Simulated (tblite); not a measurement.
## Geometry relaxation, with input and output: SbP$_{15}$H$_{10}$ (part 1 of 3)

System: SbP$_{15}$H$_{10}$.
Method: GFN2-xTB geometry optimisation, gas phase (tblite 0.8.0).

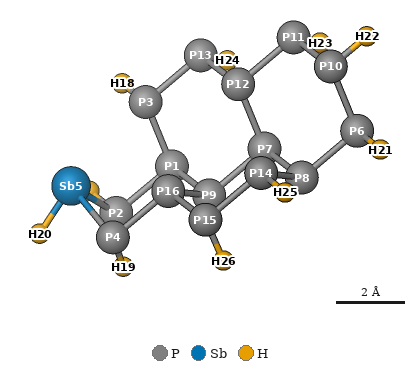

The starting structure (ball-and-stick view, seen at a tilt; atoms are numbered from 1 in the order of the input). Sticks mark near contacts.

## Input file
```
{"job": {"kind": "relax", "xc": "GFN2-xTB", "basis": "xTB"}, "charge": 0, "multiplicity": 1}
P     -2.454700    -1.152100    -0.630800
P     -4.114800    -1.174100     0.723900
P     -2.482300     0.701200    -1.696900
P     -2.471100     0.691900     3.153900
Sb    -4.068100     1.199700     1.363900
P      4.164600    -1.063700    -0.654700
P      0.854300    -1.105300    -0.644100
P      2.519100    -1.086200     0.709300
P     -0.795200    -1.134900     0.718800
P      4.137000     0.789400    -1.719900
P      2.476100     0.771000    -3.072100
P      0.823600     0.744600    -1.710000
P     -0.839100     0.729600    -3.053200
P      2.497100     0.758000     1.784800
P      0.841000     0.737500     3.148100
P     -0.820600     0.714900     1.806000
H     -5.167000    -0.999200    -0.139300
H     -3.549900     0.669000    -2.580500
H     -2.904500    -0.618300     3.244400
H     -5.161200     0.765800     2.586600
H      5.226600    -1.027500     0.231400
H      5.194300     0.787600    -2.610700
H      2.495400    -0.445600    -3.703700
H     -0.826400    -0.497800    -3.700000
H      3.557300     0.752800     2.669700
H      0.855900    -0.494700     3.783300
```

The first line tells a small driver script what to run in tblite; the rest is the geometry in Å.

Command:
```bash
OMP_NUM_THREADS=2 python <driver script> task.json out
```

## The program's output
```
step      E/eV     max force
  0   -1230.84822    2.394
  1   -1231.48886    1.703
  2   -1232.27260    0.732
  3   -1232.33021    0.653
  4   -1232.53986    0.627
  5   -1232.63324    0.698
  6   -1232.80870    0.651
  7   -1232.88851    0.543
  8   -1232.94634    0.457
  9   -1232.99367    0.450
 10   -1233.05233    0.464
 11   -1233.10149    0.449
 12   -1233.13473    0.311
 13   -1233.15417    0.237
 14   -1233.17009    0.265
 15   -1233.18530    0.272
 16   -1233.20343    0.360
 17   -1233.22654    0.387
 18   -1233.24994    0.320
 19   -1233.26705    0.255
 20   -1233.27660    0.232
 21   -1233.28346    0.231
 22   -1233.29207    0.194
 23   -1233.30155    0.213
 24   -1233.30907    0.195
 25   -1233.31356    0.124
 26   -1233.31588    0.083
 27   -1233.31721    0.075
 28   -1233.31848    0.075
 29   -1233.31998    0.098
 30   -1233.32174    0.106
 31   -1233.32329    0.088
 32   -1233.32425    0.059
 33   -1233.32487    0.049
 34   -1233.32553    0.067
 35   -1233.32645    0.087
 36   -1233.32768    0.092
 37   -1233.32891    0.073
 38   -1233.32979    0.054
 39   -1233.33028    0.039
 40   -1233.33061    0.037
 41   -1233.33095    0.046
 42   -1233.33141    0.055
 43   -1233.33200    0.053
 44   -1233.33257    0.046
 45   -1233.33295    0.034
 46   -1233.33318    0.031
 47   -1233.33340    0.032
 48   -1233.33371    0.042
 49   -1233.33412    0.046
 50   -1233.33452    0.037
 51   -1233.33482    0.027
 52   -1233.33501    0.026
 53   -1233.33517    0.030
 54   -1233.33535    0.034
 55   -1233.33558    0.039
 56   -1233.33585    0.038
 57   -1233.33606    0.031
 58   -1233.33620    0.019
```

## Trajectory as extended XYZ (Å, eV, eV/Å), 24 frames, from step=0 to step=58
```
26
Properties=species:S:1:pos:R:3:forces:R:3 step=0 energy=-1230.84822
P    -2.4547   -1.1521   -0.6308   -0.3660  -1.7080  -1.3720
P    -4.1148   -1.1741    0.7239    0.0420  -0.4030   0.7520
P    -2.4823    0.7012   -1.6969    0.2440   1.9440   0.9890
P    -2.4711    0.6919    3.1539    0.0300   0.3010   1.0800
Sb   -4.0681    1.1997    1.3639   -0.4860   0.8480  -0.0870
P     4.1646   -1.0637   -0.6547    0.0680  -1.9470  -1.3270
P     0.8543   -1.1053   -0.6441    0.0680  -1.3970  -0.9090
P     2.5191   -1.0862    0.7093    0.3970  -1.2340   1.1870
P    -0.7952   -1.1349    0.7188   -0.0810  -1.1330   1.0800
P     4.1370    0.7894   -1.7199   -0.1410   2.0350   1.2530
P     2.4761    0.7710   -3.0721    0.2580   0.6280  -1.0070
P     0.8236    0.7446   -1.7100    0.0020   1.4940   0.8940
P    -0.8391    0.7296   -3.0532   -0.1490   0.4700  -1.2690
P     2.4971    0.7580    1.7848   -0.5310   2.0920  -0.7950
P     0.8410    0.7375    3.1481    0.3530   0.3700   1.0790
P    -0.8206    0.7149    1.8060    0.4040   1.2910  -0.8690
H    -5.1670   -0.9992   -0.1393    0.0380  -0.0490  -0.5970
H    -3.5499    0.6690   -2.5805    0.0420  -0.6730  -0.2530
H    -2.9045   -0.6183    3.2444    0.2560  -0.4250  -0.0980
H    -5.1612    0.7658    2.5866   -0.3070   0.0720  -0.0160
H     5.2266   -1.0275    0.2314   -0.0720   0.6510   0.2680
H     5.1943    0.7876   -2.6107   -0.0240  -0.7030  -0.2880
H     2.4954   -0.4456   -3.7037   -0.0830  -0.8040   0.0330
H    -0.8264   -0.4978   -3.7000    0.0220  -0.5250   0.2020
H     3.5573    0.7528    2.6697    0.0580  -0.7050   0.2630
H     0.8559   -0.4947    3.7833   -0.0420  -0.4890  -0.1930
26
Properties=species:S:1:pos:R:3:forces:R:3 step=1 energy=-1231.48886
P    -2.4599   -1.1765   -0.6504   -0.2570  -1.1460  -1.0250
P    -4.1142   -1.1799    0.7346   -0.0090  -0.2370   0.3810
P    -2.4788    0.7290   -1.6828    0.1690   1.3600   0.7380
P    -2.4707    0.6962    3.1694    0.0860   0.2300   0.7250
Sb   -4.0750    1.2119    1.3627   -0.3380   0.6130   0.0250
P     4.1656   -1.0915   -0.6737    0.0800  -1.3180  -1.0230
P     0.8553   -1.1252   -0.6571    0.0720  -1.0440  -0.6230
P     2.5248   -1.1038    0.7263    0.2940  -0.8320   0.8680
P    -0.7964   -1.1510    0.7343   -0.0990  -0.9090   0.7160
P     4.1350    0.8185   -1.7020   -0.0640   1.3830   0.9800
P     2.4798    0.7800   -3.0865    0.1810   0.4980  -0.7100
P     0.8236    0.7659   -1.6973   -0.0030   1.0840   0.6150
P    -0.8412    0.7363   -3.0713   -0.0700   0.4730  -0.8710
P     2.4895    0.7879    1.7735   -0.2790   1.5510  -0.6460
P     0.8460    0.7428    3.1635    0.2260   0.3620   0.7960
P    -0.8148    0.7333    1.7936    0.3020   0.9850  -0.6000
H    -5.1665   -1.0000   -0.1478    0.1960  -0.0970  -0.3870
H    -3.5493    0.6594   -2.5842    0.2160  -0.5800  -0.0610
H    -2.9009   -0.6244    3.2430    0.3000  -0.2750  -0.1220
H    -5.1656    0.7668    2.5863   -0.3150   0.0790  -0.0220
H     5.2256   -1.0182    0.2353   -0.2380   0.5560   0.0740
H     5.1940    0.7775   -2.6148   -0.2150  -0.6110  -0.0790
H     2.4942   -0.4571   -3.7033   -0.0590  -0.5950   0.1770
H    -0.8261   -0.5053   -3.6971    0.0070  -0.4710   0.2620
H     3.5581    0.7428    2.6735   -0.1570  -0.6150   0.0520
H     0.8553   -0.5017    3.7805   -0.0270  -0.4440  -0.2410
26
Properties=species:S:1:pos:R:3:forces:R:3 step=2 energy=-1232.27260
P    -2.4738   -1.2385   -0.7055   -0.0230   0.1470  -0.0640
P    -4.1146   -1.1928    0.7556    0.0500   0.1110  -0.3590
P    -2.4697    0.8023   -1.6431    0.0470  -0.0770  -0.0220
P    -2.4663    0.7085    3.2085    0.1580   0.0570  -0.0830
Sb   -4.0933    1.2449    1.3637   -0.0190   0.0480   0.2590
P     4.1698   -1.1628   -0.7286    0.0180   0.1920  -0.0410
P     0.8591   -1.1813   -0.6907    0.0540  -0.1490   0.1210
P     2.5406   -1.1488    0.7730    0.0510   0.0810  -0.0610
P    -0.8016   -1.1998    0.7730   -0.0800  -0.2300  -0.1330
P     4.1314    0.8931   -1.6494    0.0230  -0.2080   0.0740
P     2.4896    0.8067   -3.1247    0.0360   0.1860   0.0810
P     0.8235    0.8243   -1.6641    0.0120   0.0450  -0.0760
P    -0.8451    0.7615   -3.1184    0.0540   0.3080   0.0340
P     2.4742    0.8713    1.7389    0.1370   0.1260  -0.1070
P     0.8583    0.7620    3.2063    0.0130   0.2510   0.0350
P    -0.7986    0.7862    1.7612    0.0980   0.0850   0.0260
H    -5.1564   -1.0050   -0.1688    0.3620  -0.1650  -0.0350
H    -3.5381    0.6284   -2.5878    0.5260  -0.2690   0.3620
H    -2.8850   -0.6393    3.2366    0.3950   0.0910  -0.1540
H    -5.1823    0.7710    2.5852   -0.3210   0.0940  -0.0330
H     5.2133   -0.9885    0.2395   -0.5170   0.2410  -0.3800
H     5.1829    0.7449   -2.6195   -0.5470  -0.2830   0.3960
H     2.4910   -0.4891   -3.6941    0.0040  -0.0570   0.4870
H    -0.8257   -0.5305   -3.6833   -0.0300  -0.1440   0.4580
H     3.5502    0.7099    2.6767   -0.5200  -0.2910  -0.3790
H     0.8539   -0.5254    3.7678    0.0190  -0.1910  -0.4060
26
Properties=species:S:1:pos:R:3:forces:R:3 step=3 energy=-1232.33021
P    -2.4753   -1.2417   -0.7111    0.0200   0.2150  -0.0080
P    -4.1138   -1.1923    0.7522    0.1100   0.1220  -0.3030
P    -2.4682    0.8075   -1.6401    0.1050  -0.1400  -0.0150
P    -2.4636    0.7104    3.2107    0.1600   0.0530  -0.1220
Sb   -4.0951    1.2484    1.3676   -0.0030   0.0070   0.2460
P     4.1704   -1.1661   -0.7338   -0.0710   0.2510  -0.0220
P     0.8602   -1.1883   -0.6918    0.0450  -0.0570   0.1530
P     2.5427   -1.1515    0.7760    0.0210   0.1540  -0.1260
P    -0.8032   -1.2072    0.7744   -0.0660  -0.1270  -0.1720
P     4.1314    0.8965   -1.6439   -0.0470  -0.2680   0.0600
P     2.4910    0.8117   -3.1268    0.0220   0.1200   0.1350
P     0.8236    0.8299   -1.6623    0.0160  -0.0410  -0.0970
P    -0.8447    0.7680   -3.1219    0.0610   0.2080   0.0790
P     2.4748    0.8803    1.7344    0.0680   0.0130  -0.1090
P     0.8596    0.7673    3.2104    0.0120   0.1720  -0.0320
P    -0.7957    0.7919    1.7588    0.0810  -0.0160   0.0470
H    -5.1503   -1.0078   -0.1712    0.2950  -0.1460  -0.0810
H    -3.5295    0.6218   -2.5828    0.4650  -0.2500   0.3190
H    -2.8779   -0.6392    3.2338    0.3920   0.1020  -0.1540
H    -5.1884    0.7727    2.5846   -0.3100   0.0880  -0.0290
H     5.2047   -0.9825    0.2344   -0.4450   0.2280  -0.3380
H     5.1740    0.7380   -2.6141   -0.4800  -0.2640   0.3560
H     2.4908   -0.4927   -3.6862    0.0080   0.0080   0.5020
H    -0.8261   -0.5346   -3.6754   -0.0310  -0.0550   0.4790
H     3.5420    0.7029    2.6715   -0.4530  -0.2650  -0.3380
H     0.8541   -0.5301    3.7608    0.0250  -0.1100  -0.4300
26
Properties=species:S:1:pos:R:3:forces:R:3 step=4 energy=-1232.53986
P    -2.4794   -1.2441   -0.7322    0.2430   0.3190   0.1020
P    -4.1041   -1.1852    0.7286    0.3800   0.1130   0.1490
P    -2.4560    0.8209   -1.6285    0.4510  -0.1560   0.2110
P    -2.4465    0.7200    3.2135    0.1560   0.0550  -0.1650
Sb   -4.1024    1.2617    1.3925    0.0190  -0.0960   0.1090
P     4.1669   -1.1678   -0.7548   -0.5640   0.2230  -0.1590
P     0.8662   -1.2158   -0.6891   -0.0090   0.2420   0.1580
P     2.5512   -1.1542    0.7811   -0.1240   0.3470  -0.2750
P    -0.8117   -1.2391    0.7721    0.0240   0.2560  -0.2130
P     4.1270    0.8977   -1.6201   -0.4670  -0.2150   0.2110
P     2.4970    0.8347   -3.1280   -0.0490  -0.1700   0.2850
P     0.8252    0.8484   -1.6598    0.0290  -0.2620  -0.0730
P    -0.8404    0.7994   -3.1320    0.0830  -0.2640   0.2070
P     2.4774    0.9133    1.7123   -0.3690  -0.2720  -0.2530
P     0.8654    0.7928    3.2237    0.0250  -0.2240  -0.2930
P    -0.7815    0.8110    1.7515    0.0100  -0.3200   0.0410
H    -5.1166   -1.0243   -0.1858   -0.0910  -0.0360  -0.3820
H    -3.4784    0.5861   -2.5515    0.0310  -0.2240  -0.0370
H    -2.8336   -0.6346    3.2164    0.3460   0.0840  -0.1420
H    -5.2251    0.7830    2.5812   -0.2360   0.0480  -0.0100
H     5.1549   -0.9496    0.2014    0.0440   0.2320   0.0330
H     5.1214    0.7004   -2.5795    0.0000  -0.2440  -0.0160
H     2.4904   -0.5047   -3.6339    0.0250   0.2320   0.4960
H    -0.8289   -0.5505   -3.6237   -0.0240   0.3020   0.4920
H     3.4932    0.6649    2.6383    0.0160  -0.2100   0.0010
H     0.8559   -0.5509    3.7144    0.0530   0.2390  -0.4800
26
Properties=species:S:1:pos:R:3:forces:R:3 step=5 energy=-1232.63324
P    -2.4770   -1.2380   -0.7393    0.3380   0.2570   0.0960
P    -4.0932   -1.1793    0.7182    0.3470   0.0980   0.2770
P    -2.4429    0.8226   -1.6206    0.5060  -0.0540   0.2880
P    -2.4354    0.7253    3.2109    0.1420   0.0570  -0.1120
Sb   -4.1051    1.2657    1.4069    0.0020  -0.0910   0.0190
P     4.1558   -1.1626   -0.7661   -0.6670   0.0900  -0.1850
P     0.8689   -1.2240   -0.6840   -0.0470   0.2950   0.0750
P     2.5528   -1.1484    0.7775   -0.2020   0.3310  -0.2480
P    -0.8154   -1.2495    0.7661    0.0770   0.3450  -0.1480
P     4.1174    0.8922   -1.6065   -0.5600  -0.0470   0.2510
P     2.4989    0.8427   -3.1226   -0.0910  -0.2290   0.2920
P     0.8264    0.8516   -1.6609    0.0240  -0.2640   0.0020
P    -0.8367    0.8104   -3.1319    0.0960  -0.3880   0.2340
P     2.4734    0.9228    1.6981   -0.4740  -0.2840  -0.2860
P     0.8682    0.8016    3.2241    0.0220  -0.3420  -0.3780
P    -0.7747    0.8138    1.7496   -0.0220  -0.3430  -0.0210
H    -5.1012   -1.0332   -0.1986   -0.1510  -0.0050  -0.4120
H    -3.4523    0.5654   -2.5361   -0.1240  -0.2080  -0.1640
H    -2.8061   -0.6304    3.2055    0.3080   0.0460  -0.1280
H    -5.2470    0.7888    2.5794   -0.1820   0.0240  -0.0040
H     5.1308   -0.9301    0.1851    0.2090   0.2250   0.1590
H     5.0951    0.6785   -2.5622    0.1820  -0.2320  -0.1570
H     2.4908   -0.5059   -3.5997    0.0300   0.2410   0.4430
H    -0.8308   -0.5530   -3.5901   -0.0160   0.3540   0.4390
H     3.4690    0.6433    2.6214    0.1900  -0.1890   0.1200
H     0.8578   -0.5570    3.6836    0.0650   0.3110  -0.4510
26
Properties=species:S:1:pos:R:3:forces:R:3 step=6 energy=-1232.80870
P    -2.4630   -1.2184   -0.7513    0.4650   0.0220   0.0760
P    -4.0636   -1.1641    0.7013    0.0440   0.0550   0.2960
P    -2.4040    0.8246   -1.5978    0.3100   0.1940   0.2350
P    -2.4087    0.7376    3.2026    0.0840   0.0440   0.0460
Sb   -4.1107    1.2719    1.4373   -0.0570  -0.0320  -0.1600
P     4.1173   -1.1492   -0.7929   -0.5430  -0.2480   0.0080
P     0.8731   -1.2337   -0.6717   -0.1480   0.2960  -0.1860
P     2.5505   -1.1281    0.7640   -0.3660   0.1480  -0.0780
P    -0.8209   -1.2631    0.7497    0.1970   0.3930   0.0770
P     4.0843    0.8797   -1.5728   -0.4270   0.3830   0.0880
P     2.5002    0.8543   -3.1037   -0.1870  -0.2090   0.2090
P     0.8294    0.8517   -1.6631   -0.0070  -0.1580   0.2240
P    -0.8263    0.8247   -3.1247    0.1240  -0.4490   0.2410
P     2.4549    0.9355    1.6622   -0.3770  -0.2210  -0.1580
P     0.8743    0.8120    3.2146   -0.0030  -0.4360  -0.4840
P    -0.7613    0.8116    1.7452   -0.0930  -0.2400  -0.2140
H    -5.0709   -1.0522   -0.2337   -0.0470   0.0290  -0.2520
H    -3.4001    0.5171   -2.5072   -0.2210  -0.0980  -0.2130
H    -2.7407   -0.6202    3.1795    0.2150  -0.0440  -0.0850
H    -5.2971    0.8016    2.5754   -0.0490  -0.0220  -0.0040
H     5.0845   -0.8841    0.1539    0.3010   0.1270   0.1830
H     5.0437    0.6271   -2.5289    0.3220  -0.1340  -0.2210
H     2.4923   -0.5032   -3.5171    0.0390   0.1200   0.2810
H    -0.8350   -0.5507   -3.5092    0.0060   0.2680   0.2680
H     3.4221    0.5936    2.5881    0.3270  -0.0840   0.1550
H     0.8634   -0.5627    3.6083    0.0890   0.2950  -0.3340
```

Timing: the GFN2-xTB geometry optimisation behind this (26 atoms in its input) needed 5.6 s of wall time on 2 threads of Intel Xeon Platinum 8488C, with a peak memory of 0.16 GiB. The host was shared, so the time is rough.
